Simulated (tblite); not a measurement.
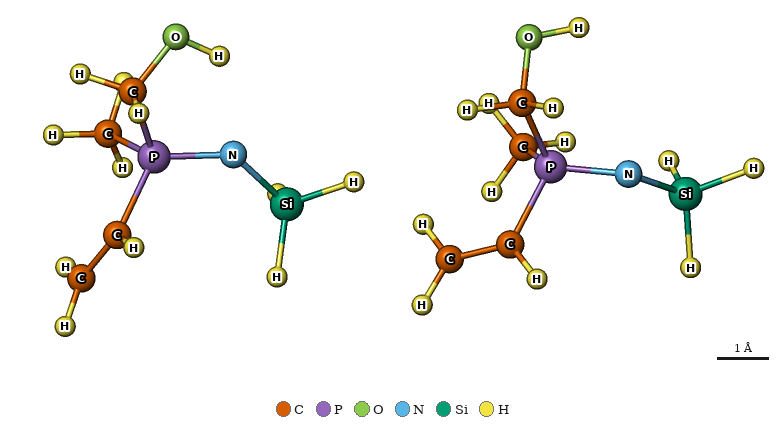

Two geometries of C4H12NOPSi, drawn at one scale. One is the start of a relaxation, the other its converged end. The picture is a ball-and-stick view, seen at a tilt.

Level of theory: GFN2-xTB geometry optimisation, gas phase (tblite). 

Question: Which one is relaxed?

Answer: The left one is the relaxed one. After 187 geometry steps the energy has fallen by 62.3 kJ/mol. The atom that moves furthest after the best rigid fit is an H atom (1.62 Å). By element the largest moves are H 1.62 Å, O 0.82 Å, C 0.64 Å, N 0.51 Å, Si 0.25 Å, P 0.23 Å. Among the contacts that change: N–Si 1.763 → 1.720 Å, C–H 1.131 → 1.089 Å, H–O 1.015 → 0.975 Å, C–P 1.816 → 1.849 Å. Among the angles between lasting bonds that change: C–P–N 109.1° → 116.2°, P–C–H 113.4° → 106.5°, P–C–H 119.4° → 112.9°. Among other motions, groups turn about C–P by about 60°, C–P by about 45°, C–P by about 45°.

Timing: the GFN2-xTB geometry optimisation behind this (20 atoms in its input) took 1.4 s of wall time on one thread of Intel Xeon 6975P-C, with a peak memory of 0.18 GiB. The host was shared, so the time is rough.
